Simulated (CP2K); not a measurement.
# Inner-shell spectrum of methylthioethylene, part 2 of 2

Where do the core excitations of methylthioethylene lie (C K edge), and which settings decide that?

CP2K 2026.2; core excitations of methylthioethylene by linear-response TDDFT with core-valence separation.

So far. Step 2 (Relaxing the start structure): The optimisation converged. Bond lengths (Å): C1–C2 1.342, C2–S3 1.752, S3–C4 1.813, C–H 1.089 to 1.097.

**4. GW2X correction, C K edge**

Level of this step: core excitations by linear-response TDDFT with core-valence separation, all-electron GAPW, PBEh(45%), GW2X correction of the core level (CP2K).

Changed: GW2X switched on. The orbitals of the earlier run with this functional and basis are copied in, so most of the SCF is skipped.

Input file run.inp:

```
&GLOBAL
  PROJECT mol
  RUN_TYPE ENERGY
  PRINT_LEVEL LOW
  PREFERRED_DIAG_LIBRARY SCALAPACK
&END GLOBAL
&FORCE_EVAL
  &DFT
    BASIS_SET_FILE_NAME EMSL_BASIS_SETS
    POTENTIAL_FILE_NAME POTENTIAL
    AUTO_BASIS RI_XAS MEDIUM
    CHARGE 0
    &MGRID
      CUTOFF 300
      REL_CUTOFF 50
      NGRIDS 5
    &END MGRID
    &QS
      METHOD GAPW
    &END QS
    &POISSON
      PERIODIC NONE
      PSOLVER WAVELET
    &END POISSON
    &SCF
      SCF_GUESS RESTART
      EPS_SCF 1.0E-07
      MAX_SCF 60
    &END SCF
    &XC
      &XC_FUNCTIONAL
        &HYB_GGA_XC_PBEH
          _BETA 0.45
        &END HYB_GGA_XC_PBEH
      &END XC_FUNCTIONAL
      &HF
        FRACTION 0.45
        &MEMORY
          MAX_MEMORY 4800
        &END MEMORY
      &END HF
    &END XC
    &XAS_TDP
      &DONOR_STATES
        DEFINE_EXCITED BY_INDEX
        ATOM_LIST 1 2 4
        STATE_TYPES 1s 1s 1s
        N_SEARCH 8
        LOCALIZE
      &END DONOR_STATES
      TAMM_DANCOFF T
      N_EXCITED 30
      GRID C 150 200
      &KERNEL
        RI_REGION 3
        &XC_FUNCTIONAL
          &HYB_GGA_XC_PBEH
            _BETA 0.45
          &END HYB_GGA_XC_PBEH
        &END XC_FUNCTIONAL
        &EXACT_EXCHANGE
          FRACTION 0.45
        &END EXACT_EXCHANGE
      &END KERNEL
      &GW2X
      &END GW2X
    &END XAS_TDP
    &LOCALIZE
    &END LOCALIZE
  &END DFT
  &SUBSYS
    &CELL
      ABC 14 14 14
      PERIODIC NONE
    &END CELL
    &TOPOLOGY
      &CENTER_COORDINATES
      &END CENTER_COORDINATES
    &END TOPOLOGY
    &COORD
      C     2.096385   -0.314486   -0.444695
      C     0.790326   -0.292249   -0.135642
      S    -0.228166    1.131901   -0.186944
      C    -1.808511    0.427668    0.353966
      H     2.639484    0.575999   -0.761221
      H     2.653499   -1.248240   -0.385980
      H     0.278572   -1.205486    0.177679
      H    -2.156192   -0.345641   -0.342621
      H    -2.531279    1.251990    0.356176
      H    -1.734117    0.018545    1.369282
    &END COORD
    &KIND C
      BASIS_SET aug-cc-pVDZ
      POTENTIAL ALL
    &END KIND
    &KIND S
      BASIS_SET aug-cc-pVDZ
      POTENTIAL ALL
    &END KIND
    &KIND H
      BASIS_SET aug-cc-pVDZ
      POTENTIAL ALL
    &END KIND
  &END SUBSYS
&END FORCE_EVAL
```

Command:

```console
> OMP_NUM_THREADS=2 cp2k.psmp -i run.inp -o run.out
```

Numbers of over 12 decimals in the logs are rounded to 6 here.

The program printed:

```text
 [... SCF ...]
 Total energy:                                              -515.864282
 [...]
  # Start of calculations for donor state of type 1s for atom   2 of kind C
    The following localized MO(s) have been associated with the donor state(s)
    based on the overlap with the components of a minimal STO basis:
                                             Spin   MO index     overlap(sum)
                                                1          2          0.98788
    The next best overlap for spin 1 is 0.00000 for MO with index    1
    Mulliken population analysis retricted to the associated MO(s) yields:
                                                  Spin  MO index     charge
                                                     1         2      0.987
    - GW2X correction for donor MO with spin  1 and MO index    2:
                             iteration                convergence (eV)
                                     1                       11.406954
                                     2                        2.125401
                                     3                        0.029882
                                     4                        0.000005
      Final GW2X shift for this donor MO (eV):   5.541081
    Calculations done:
    First singlet XAS excitation energy (eV):                287.363082
    Ionization potentials for XPS (GW2X):                    292.406814
  # Start of calculations for donor state of type 1s for atom   4 of kind C
    The following localized MO(s) have been associated with the donor state(s)
    based on the overlap with the components of a minimal STO basis:
                                             Spin   MO index     overlap(sum)
                                                1          3          0.99210
    The next best overlap for spin 1 is 0.00000 for MO with index    1
    Mulliken population analysis retricted to the associated MO(s) yields:
                                                  Spin  MO index     charge
                                                     1         3      0.992
    - GW2X correction for donor MO with spin  1 and MO index    3:
                             iteration                convergence (eV)
[...]
Final GW2X shift for this donor MO (eV):   5.995881
    Calculations done:
    First singlet XAS excitation energy (eV):                289.827092
    Ionization potentials for XPS (GW2X):                    292.780150
  # Computing the RI 3-center Exchange integrals for batch    2(/   2) of 1 atoms of kind: C
  # Start of calculations for donor state of type 1s for atom   1 of kind C
    The following localized MO(s) have been associated with the donor state(s)
    based on the overlap with the components of a minimal STO basis:
                                             Spin   MO index     overlap(sum)
                                                1          4          0.98694
    The next best overlap for spin 1 is 0.00000 for MO with index    1
    Mulliken population analysis retricted to the associated MO(s) yields:
                                                  Spin  MO index     charge
                                                     1         4      0.986
    - GW2X correction for donor MO with spin  1 and MO index    4:
                             iteration                convergence (eV)
[...]
3                        0.031778
                                     4                        0.000006
      Final GW2X shift for this donor MO (eV):   5.907245
    Calculations done:
    First singlet XAS excitation energy (eV):                286.944511
    Ionization potentials for XPS (GW2X):                    291.718135
  !===========================================================================!
  !     End of TDDFPT driven X-rays absorption spectroscopy calculations      !
  !===========================================================================!
 ENERGY| Total FORCE_EVAL ( QS ) energy [hartree]           -514.600536
```

It took 25 s on 2 threads of Arm Neoverse V2, shared host; peak memory 1.8 GiB; 42 s of CPU time.

The closing ENERGY line (-514.601 Ha) differs from the SCF total energy (-515.864 Ha); it is printed after the GW2X step and isn't used here.

Against PBEh(45%) in aug-cc-pVDZ, the leading lines move by +5.90 eV (C1, to 286.94), +5.54 eV (C2, to 287.36) and +6.00 eV (C4, to 289.83).

| atom | GW2X shift (eV) | core ionisation energy (eV) | leading line (eV) | term value (eV) |
| --- | --- | --- | --- | --- |
| C1 | 5.91 | 291.72 | 286.94 | 4.78 |
| C2 | 5.54 | 292.41 | 287.36 | 5.05 |
| C4 | 6.00 | 292.78 | 289.83 | 2.95 |

**5. Another basis, C K edge**

Changed: basis from aug-cc-pVDZ to 6-311G**.

Input file run.inp:

```
&GLOBAL
  PROJECT mol
  RUN_TYPE ENERGY
  PRINT_LEVEL LOW
  PREFERRED_DIAG_LIBRARY SCALAPACK
&END GLOBAL
&FORCE_EVAL
  &DFT
    BASIS_SET_FILE_NAME EMSL_BASIS_SETS
    POTENTIAL_FILE_NAME POTENTIAL
    AUTO_BASIS RI_XAS MEDIUM
    CHARGE 0
    &MGRID
      CUTOFF 300
      REL_CUTOFF 50
      NGRIDS 5
    &END MGRID
    &QS
      METHOD GAPW
    &END QS
    &POISSON
      PERIODIC NONE
      PSOLVER WAVELET
    &END POISSON
    &SCF
      SCF_GUESS ATOMIC
      EPS_SCF 1.0E-07
      MAX_SCF 60
    &END SCF
    &XC
      &XC_FUNCTIONAL
        &HYB_GGA_XC_PBEH
          _BETA 0.45
        &END HYB_GGA_XC_PBEH
      &END XC_FUNCTIONAL
      &HF
        FRACTION 0.45
        &MEMORY
          MAX_MEMORY 4800
        &END MEMORY
      &END HF
    &END XC
    &XAS_TDP
      &DONOR_STATES
        DEFINE_EXCITED BY_INDEX
        ATOM_LIST 1 2 4
        STATE_TYPES 1s 1s 1s
        N_SEARCH 8
        LOCALIZE
      &END DONOR_STATES
      TAMM_DANCOFF T
      N_EXCITED 30
      GRID C 150 200
      &KERNEL
        RI_REGION 3
        &XC_FUNCTIONAL
          &HYB_GGA_XC_PBEH
            _BETA 0.45
          &END HYB_GGA_XC_PBEH
        &END XC_FUNCTIONAL
        &EXACT_EXCHANGE
          FRACTION 0.45
        &END EXACT_EXCHANGE
      &END KERNEL
    &END XAS_TDP
    &LOCALIZE
    &END LOCALIZE
  &END DFT
  &SUBSYS
    &CELL
      ABC 14 14 14
      PERIODIC NONE
    &END CELL
    &TOPOLOGY
      &CENTER_COORDINATES
      &END CENTER_COORDINATES
    &END TOPOLOGY
    &COORD
      C     2.096385   -0.314486   -0.444695
      C     0.790326   -0.292249   -0.135642
      S    -0.228166    1.131901   -0.186944
      C    -1.808511    0.427668    0.353966
      H     2.639484    0.575999   -0.761221
      H     2.653499   -1.248240   -0.385980
      H     0.278572   -1.205486    0.177679
      H    -2.156192   -0.345641   -0.342621
      H    -2.531279    1.251990    0.356176
      H    -1.734117    0.018545    1.369282
    &END COORD
    &KIND C
      BASIS_SET 6-311G**
      POTENTIAL ALL
    &END KIND
    &KIND S
      BASIS_SET 6-311G**
      POTENTIAL ALL
    &END KIND
    &KIND H
      BASIS_SET 6-311G**
      POTENTIAL ALL
    &END KIND
  &END SUBSYS
&END FORCE_EVAL
```

The program printed:

```text
 [... SCF ...]
 Total energy:                                              -515.881528
 [...]
  # Start of calculations for donor state of type 1s for atom   2 of kind C
    The following localized MO(s) have been associated with the donor state(s)
    based on the overlap with the components of a minimal STO basis:
                                             Spin   MO index     overlap(sum)
                                                1          2          0.99970
[...]
Mulliken population analysis retricted to the associated MO(s) yields:
                                                  Spin  MO index     charge
                                                     1         4      1.001
    Calculations done:
    First singlet XAS excitation energy (eV):                280.713178
  !===========================================================================!
  !     End of TDDFPT driven X-rays absorption spectroscopy calculations      !
  !===========================================================================!
 ENERGY| Total FORCE_EVAL ( QS ) energy [hartree]           -515.881528
```

Run time: 49 s. Hardware: 2 threads; peak memory 1.6 GiB; 75 s of CPU time.

Against PBEh(45%) in aug-cc-pVDZ, the leading lines move by -0.33 eV (C1, to 280.71), -0.24 eV (C2, to 281.58) and -0.24 eV (C4, to 283.59); the strength of C1's goes from 0.0473 to 0.0492. The next line of C1 over the strength cut lies 3.48 eV higher, against 2.90.

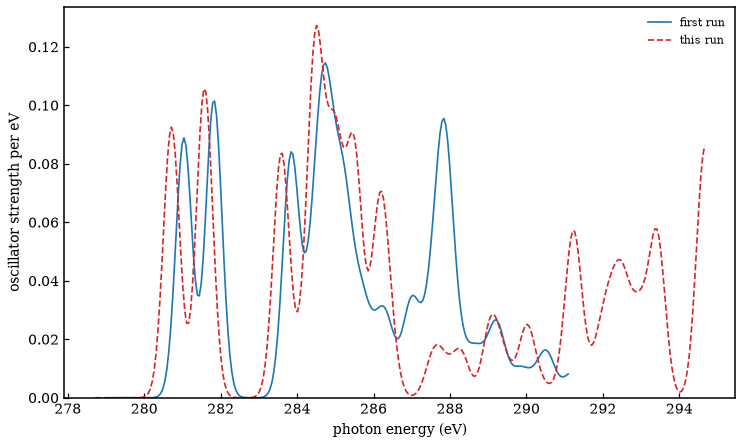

This run beside the first.

**6. The C K edge level by level**

| level | exact exchange (%) | C1 (eV) | C2 (eV) | C4 (eV) |
| --- | --- | --- | --- | --- |
| PBEh(45%) | 45 | 281.04 | 281.82 | 283.83 |
| PBEh(45%) + GW2X | 45 | 286.94 | 287.36 | 289.83 |

Leading lines.

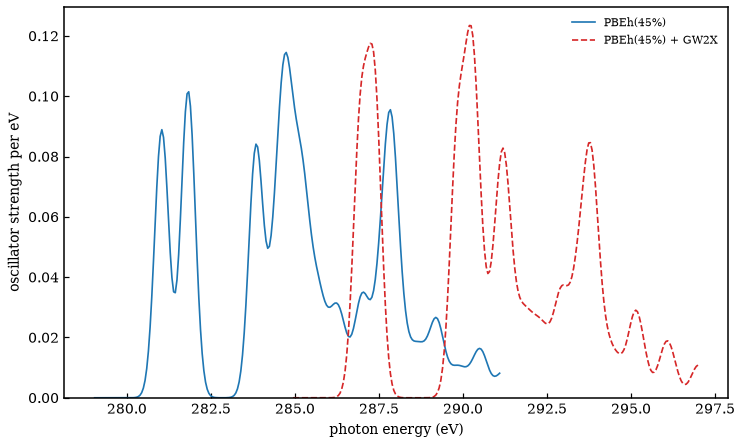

The spectrum at each level.

**7. What came out**

```yaml
c_1s_ionisation_energy_pbeh_45_gw2x: C1 291.72, C2 292.41 and C4 292.78 eV
c_k_edge_leading_lines_pbeh_45_gw2x: C1 286.94 eV, C2 287.36 eV and C4 289.83 eV
```

What this shows: At PBEh(45%) + GW2X the leading lines run from C1 (bonded to C and 2 H) to C4 (bonded to S and 3 H) over 2.89 eV. Lines are vertical, at one geometry, with no vibrational structure. GW2X ionisation energies and lines can be off by 1 to 2 eV either way, and a good line position may hide errors that cancel. These values hold no scalar relativity, about 0.1 eV for C 1s. Rydberg lines, and the discretised continuum above threshold, depend on the basis and the box.

[Banner, clock and machine lines of the logs are left out without a mark of their own.]

[Logs are printed without paths, hosts, clocks, repeated set-up lines and the standing remarks that a program may print on its own settings, such as how far it seeks lower states.]

[Hosts, paths, dates, database ids (printed as entryN), source tags and the programs' standing remarks are cut or masked in the printed files.]
